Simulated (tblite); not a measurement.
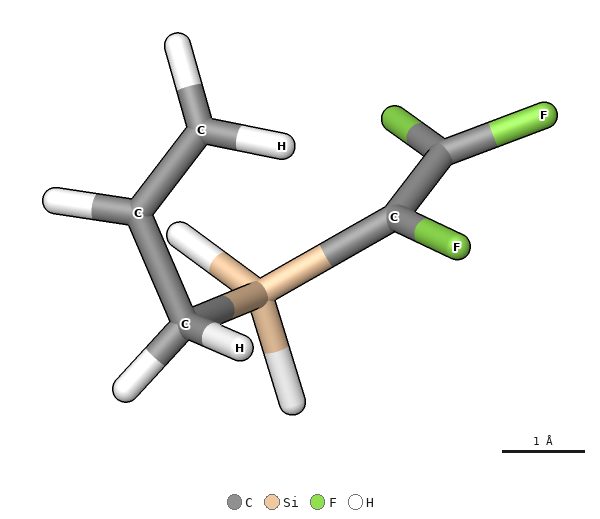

The starting structure (stick view, seen at a tilt). Bond lengths as drawn: C–C 1.32 to 1.49 Å, C–F 1.33 to 1.36 Å, C–H 1.08 to 1.09 Å, C–Si 1.91 to 1.92 Å and H–Si 1.45 to 1.46 Å.

C$_{5}$H$_{7}$F$_{3}$Si: saddle-point search

- system: C$_{5}$H$_{7}$F$_{3}$Si
- method: GFN2-xTB saddle search (eigenvector following) and harmonic vibrations, gas phase (tblite 0.8.0)

The run did not end well.

**Output**
```
step      E/eV     max force
  0    -819.36034   0.5883
  1    -819.47893   0.4133
  2    -819.57290   0.2796
  3    -819.64541   0.2389
  4    -819.69502   0.2284
  5    -819.73983   0.2772
  6    -819.77307   0.1984
  7    -819.79778   0.2337
  8    -819.81446   0.2460
  9    -819.82003   0.2340
 10    -819.81913   0.1093
 11    -819.82024   0.0643
 12    -819.81905   0.1854
 13    -819.82074   0.0330
 14    -819.82108   0.0443
 15    -819.82125   0.0693
 16    -819.82117   0.0484
 17    -819.82060   0.0973
 18    -819.82123   0.0297
 19    -819.82124   0.0375
 20    -819.82121   0.0414
 21    -819.82113   0.0300
 22    -819.82080   0.0588
 23    -819.82111   0.0176
 24    -819.82102   0.0211
 25    -819.82087   0.0226
 26    -819.82067   0.0166
 27    -819.82015   0.0253
 28    -819.81963   0.0125
 29    -819.81884   0.0530
 30    -819.81913   0.0140
 31    -819.81893   0.0071
 32    -819.81827   0.0227
 33    -819.81871   0.0064
 34    -819.81826   0.0081
 35    -819.81803   0.0060
 36    -819.81756   0.0103
 37    -819.81723   0.0075
 38    -819.81677   0.0141
 39    -819.81633   0.0138
 40    -819.81510   0.0450
 41    -819.81612   0.0057
 42    -819.81569   0.0155
 43    -819.81534   0.0086
 44    -819.81447   0.0336
 45    -819.81520   0.0081
 46    -819.81504   0.0060
 47    -819.81475   0.0103
 48    -819.81447   0.0087
 49    -819.81409   0.0126
 50    -819.81371   0.0097
 51    -819.81294   0.0216
 52    -819.81243   0.0131
 53    -819.81108   0.0782
 54    -819.81206   0.0190
 55    -819.81210   0.0182
 56    -819.81191   0.0170
 57    -819.81136   0.0353
 58    -819.81080   0.0188
 59    -819.80999   0.0749
 60    -819.81050   0.0108
 61    -819.81017   0.0108
 62    -819.80964   0.0341
 63    -819.81002   0.0087
 64    -819.80972   0.0117
 65    -819.80941   0.0135
 66    -819.80908   0.0095
 67    -819.80863   0.0189
 68    -819.80810   0.0171
 69    -819.80749   0.0424
 70    -819.80790   0.0145
lowest wavenumbers (cm-1): -13.7 41.3 68.4 100.1 128.9 157.2
```

**Trajectory as extended XYZ (Å, eV, eV/Å), 7 of the 12 frames kept, from step=0 to step=70**
```
16
Properties=species:S:1:pos:R:3:forces:R:3 step=0 energy=-819.36034
C    -0.9085   -0.5002    1.5303    0.1420  -0.0390  -0.1800
C    -1.5673   -1.1088    0.3395    0.0120  -0.2780   0.2220
C    -1.7651   -0.3836   -0.7433   -0.2400   0.2450  -0.4780
Si    0.8305   -0.3861    0.7380   -0.0300   0.0900   0.4190
C     1.0517    1.1096   -0.4431    0.0170  -0.0510   0.3000
F     0.4779    2.2758   -0.0581   -0.1330  -0.1500   0.0680
C     1.9053    1.2090   -1.4484    0.0970  -0.0410  -0.0610
F     2.2059    2.3183   -2.1164   -0.0330  -0.1380  -0.0410
F     2.5870    0.1764   -1.9331   -0.0520   0.0050   0.0070
H    -1.3130    0.4647    1.8202   -0.0880   0.0370  -0.1520
H    -0.9027   -1.1302    2.4154   -0.0930  -0.0960  -0.0910
H    -1.6357   -2.1913    0.3123   -0.0800   0.1290   0.0570
H    -1.6964    0.6923   -0.6656   -0.0110  -0.0830  -0.2450
H    -1.9740   -0.8086   -1.7109   -0.3710   0.0830   0.1140
H     1.0394   -1.6778    0.0834    0.3140   0.2630  -0.0800
H     1.6649   -0.0595    1.8796    0.5480   0.0230   0.1400
16
Properties=species:S:1:pos:R:3:forces:R:3 step=12 energy=-819.81905
C    -0.7842   -0.4699    1.2857   -0.0050   0.0000  -0.0010
C    -1.6111   -1.0852    0.2038   -0.0300   0.0280  -0.0470
C    -2.3656   -0.4027   -0.6398    0.0350  -0.0230   0.0440
Si    1.0591   -0.3964    0.8007    0.0000   0.0050   0.0060
C     1.2228    1.0879   -0.3841    0.0490   0.0720  -0.0820
F     0.3098    2.0827   -0.2757    0.1270  -0.1120  -0.0350
C     2.1897    1.2271   -1.2794   -0.0400  -0.0560   0.0580
F     2.3860    2.2361   -2.1190   -0.0030  -0.0290   0.0120
F     3.1369    0.3017   -1.4486   -0.1420   0.1120   0.0410
H    -1.1436    0.5395    1.4934    0.0010  -0.0040   0.0030
H    -0.8896   -1.0540    2.2005   -0.0010  -0.0020  -0.0030
H    -1.5472   -2.1638    0.1307   -0.0010   0.0220  -0.0100
H    -2.4415    0.6717   -0.5900    0.0050  -0.0190   0.0060
H    -2.9413   -0.8871   -1.4099    0.0070   0.0050   0.0030
H     1.5136   -1.5761    0.0691    0.0030   0.0000   0.0040
H     1.9064   -0.1116    1.9626   -0.0030   0.0030   0.0010
16
Properties=species:S:1:pos:R:3:forces:R:3 step=25 energy=-819.82087
C    -0.7708   -0.4971    1.2835   -0.0010  -0.0010   0.0010
C    -1.6077   -1.0588    0.1803   -0.0040   0.0020  -0.0060
C    -2.4217   -0.3451   -0.5758    0.0060  -0.0010   0.0040
Si    1.0667   -0.3961    0.7876    0.0000   0.0010   0.0020
C     1.1908    1.0316   -0.4695   -0.0010   0.0080  -0.0040
F     0.1697    1.9117   -0.5447    0.0170  -0.0110   0.0020
C     2.2368    1.2255   -1.2550   -0.0010  -0.0070   0.0020
F     2.4285    2.1905   -2.1454   -0.0020  -0.0060   0.0000
F     3.2881    0.4082   -1.2329   -0.0200   0.0100  -0.0030
H    -1.1336    0.4976    1.5480    0.0000  -0.0030   0.0010
H    -0.8636   -1.1291    2.1677   -0.0010  -0.0010  -0.0020
H    -1.5008   -2.1234    0.0154    0.0000   0.0060  -0.0020
H    -2.5395    0.7167   -0.4345    0.0020  -0.0050   0.0000
H    -3.0027   -0.7896   -1.3656    0.0030   0.0020  -0.0010
H     1.5457   -1.6004    0.1115    0.0020   0.0020   0.0030
H     1.9141   -0.0422    1.9295   -0.0020   0.0020   0.0020
16
Properties=species:S:1:pos:R:3:forces:R:3 step=38 energy=-819.81677
C    -0.7623   -0.4939    1.2740    0.0000   0.0000   0.0000
C    -1.6287   -1.0507    0.1913    0.0000   0.0000  -0.0010
C    -2.4754   -0.3372   -0.5277    0.0020   0.0000  -0.0010
Si    1.0658   -0.4140    0.7426    0.0000   0.0010   0.0020
C     1.1874    0.9948   -0.5362    0.0020   0.0050  -0.0030
F     0.1097    1.7787   -0.7479    0.0110  -0.0030   0.0050
C     2.2920    1.2580   -1.2139   -0.0030  -0.0050   0.0020
F     2.5006    2.2118   -2.1122   -0.0020  -0.0030  -0.0010
F     3.3974    0.5332   -1.0503   -0.0130   0.0020  -0.0050
H    -1.1118    0.5037    1.5452   -0.0010  -0.0010   0.0010
H    -0.8416   -1.1242    2.1609   -0.0010  -0.0010   0.0000
H    -1.5164   -2.1120    0.0100    0.0010   0.0000  -0.0010
H    -2.5991    0.7214   -0.3702    0.0010   0.0000   0.0000
H    -3.0772   -0.7783   -1.3036    0.0020   0.0010  -0.0020
H     1.5187   -1.6349    0.0765    0.0010   0.0010   0.0020
H     1.9408   -0.0563    1.8616   -0.0010   0.0010   0.0020
16
Properties=species:S:1:pos:R:3:forces:R:3 step=44 energy=-819.81447
C    -0.7581   -0.4862    1.2683    0.0000  -0.0010   0.0000
C    -1.6426   -1.0503    0.2040    0.0010   0.0000   0.0000
C    -2.4987   -0.3415   -0.5083    0.0010   0.0000  -0.0010
Si    1.0641   -0.4282    0.7142   -0.0010   0.0000   0.0020
C     1.1909    0.9796   -0.5653    0.0070   0.0140  -0.0120
F     0.0954    1.7195   -0.8370    0.0290  -0.0110   0.0080
C     2.3177    1.2807   -1.1893   -0.0070  -0.0110   0.0090
F     2.5355    2.2367   -2.0831   -0.0010  -0.0050   0.0010
F     3.4402    0.5990   -0.9647   -0.0310   0.0110  -0.0070
H    -1.0973    0.5172    1.5316   -0.0010  -0.0020   0.0000
H    -0.8311   -1.1050    2.1639   -0.0010  -0.0010  -0.0010
H    -1.5361   -2.1136    0.0313    0.0010   0.0010  -0.0010
H    -2.6170    0.7190   -0.3594    0.0010   0.0000  -0.0010
H    -3.1136   -0.7884   -1.2705    0.0030   0.0010  -0.0010
H     1.4918   -1.6561    0.0435    0.0010   0.0020   0.0020
H     1.9588   -0.0824    1.8209   -0.0020   0.0010   0.0010
16
Properties=species:S:1:pos:R:3:forces:R:3 step=57 energy=-819.81136
C    -0.7515   -0.4727    1.2601   -0.0010   0.0000   0.0000
C    -1.6627   -1.0506    0.2262   -0.0030   0.0020  -0.0040
C    -2.5256   -0.3492   -0.4853    0.0050  -0.0020   0.0030
Si    1.0612   -0.4524    0.6726    0.0000   0.0010   0.0010
C     1.1992    0.9574   -0.6037    0.0010   0.0130  -0.0090
F     0.0872    1.6365   -0.9554    0.0300  -0.0110   0.0100
C     2.3481    1.3156   -1.1525   -0.0020  -0.0100   0.0060
F     2.5749    2.2794   -2.0357    0.0000  -0.0060   0.0010
F     3.4874    0.6950   -0.8486   -0.0320   0.0110  -0.0100
H    -1.0737    0.5406    1.5060   -0.0010  -0.0010   0.0010
H    -0.8157   -1.0698    2.1710   -0.0010  -0.0010   0.0000
H    -1.5706   -2.1188    0.0761    0.0000   0.0030  -0.0020
H    -2.6300    0.7157   -0.3593    0.0010  -0.0030   0.0000
H    -3.1600   -0.8070   -1.2247    0.0020   0.0010  -0.0010
H     1.4467   -1.6892   -0.0084    0.0010   0.0020   0.0020
H     1.9852   -0.1304    1.7616   -0.0010   0.0020   0.0020
16
Properties=species:S:1:pos:R:3:forces:R:3 step=70 energy=-819.80790
C    -0.7401   -0.4668    1.2519    0.0000  -0.0020   0.0010
C    -1.6795   -1.0402    0.2409    0.0020  -0.0020   0.0010
C    -2.5541   -0.3345   -0.4514   -0.0010   0.0030  -0.0020
Si    1.0631   -0.4840    0.6346    0.0010  -0.0010   0.0020
C     1.2100    0.9069   -0.6610    0.0080  -0.0020   0.0030
F     0.0847    1.4748   -1.1406   -0.0120   0.0080  -0.0010
C     2.3704    1.3537   -1.1114   -0.0080   0.0000  -0.0020
F     2.5938    2.3143   -1.9991   -0.0030   0.0000  -0.0020
F     3.5254    0.8475   -0.6853    0.0110  -0.0080   0.0010
H    -1.0420    0.5536    1.4945   -0.0010  -0.0030   0.0000
H    -0.7978   -1.0544    2.1697    0.0000   0.0010  -0.0030
H    -1.5989   -2.1094    0.0915    0.0010   0.0050   0.0000
H    -2.6478    0.7316   -0.3263    0.0000  -0.0050  -0.0010
H    -3.2086   -0.7895   -1.1748    0.0020   0.0020   0.0000
H     1.4106   -1.7385   -0.0360    0.0010   0.0030   0.0020
H     2.0110   -0.1650    1.7028   -0.0020   0.0010   0.0000
```

This output came from the following input.

**Input**
```
{"job": {"xc": "GFN2-xTB", "basis": "xTB", "kind": "saddle"}, "charge": 0, "multiplicity": 1}
C     -0.908483    -0.500163     1.530347
C     -1.567272    -1.108806     0.339483
C     -1.765101    -0.383552    -0.743273
Si     0.830495    -0.386138     0.737986
C      1.051696     1.109605    -0.443108
F      0.477850     2.275812    -0.058091
C      1.905344     1.208972    -1.448354
F      2.205931     2.318332    -2.116382
F      2.586980     0.176403    -1.933100
H     -1.312994     0.464676     1.820192
H     -0.902742    -1.130209     2.415403
H     -1.635658    -2.191288     0.312326
H     -1.696385     0.692310    -0.665586
H     -1.973979    -0.808615    -1.710870
H      1.039411    -1.677838     0.083429
H      1.664907    -0.059500     1.879599
```

The first line tells a small driver script what to run in tblite; the rest is the geometry in Å.

Launched with:
```bash
OMP_NUM_THREADS=1 python <driver script> task.json out
```

**What the run reported**

| quantity | value |
| --- | --- |
| outcome | not converged |
| total energy | −819.8079 eV |
| point group | C1 |
| hardware | 1 CPU thread, shared host |
| wall time | 17 s |
| peak memory | 0.2 GiB |

**What went wrong**

The run did not converge. At least one of its steps failed, so the values that rest on that step are not results.

Hardware: one thread of Arm Neoverse V1. The machine was shared with other jobs.
